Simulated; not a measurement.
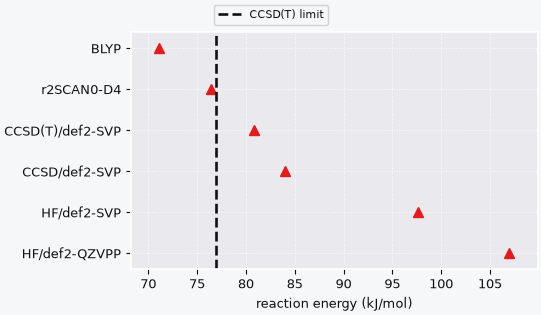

Electronic reaction energy of Si₂H₃O₃F₃ (O[SiH](O)O[Si](F)(F)F) + CH₄S (CS) → CH₃F₃SSi (CS[Si](F)(F)F) + SiH₄O₃ (O[SiH](O)O) (SMILES in brackets) at several levels (functionals in def2-TZVPP unless a basis is named), isolated molecules at PBE0-D4 triple-zeta geometries, minima by their frequencies, no zero-point or thermal terms. The line is frozen-core CCSD(T) at the basis limit (MP2 extrapolated from triple and quadruple zeta, plus CCSD(T) less MP2 in a smaller set). No dispersion term is added to BLYP. The distance of CCSD(T)/def2-SVP, CCSD/def2-SVP and HF/def2-SVP to the limit includes basis error.

What do zero-point energy and temperature add?

Answer. Zero-point change 4.7 kJ/mol; at 298.15 K and 1 bar the CCSD(T) limit plus thermal terms gives an enthalpy of reaction of 81.3 and a free energy of 83.8 kJ/mol (harmonic PBE0-D4 modes, ideal gas).

What range do the values span, the line included?

Answer. From 71.1 kJ/mol (BLYP) to 107.0 kJ/mol (HF/def2-QZVPP).

Known limits of this run: one conformer of each flexible molecule.
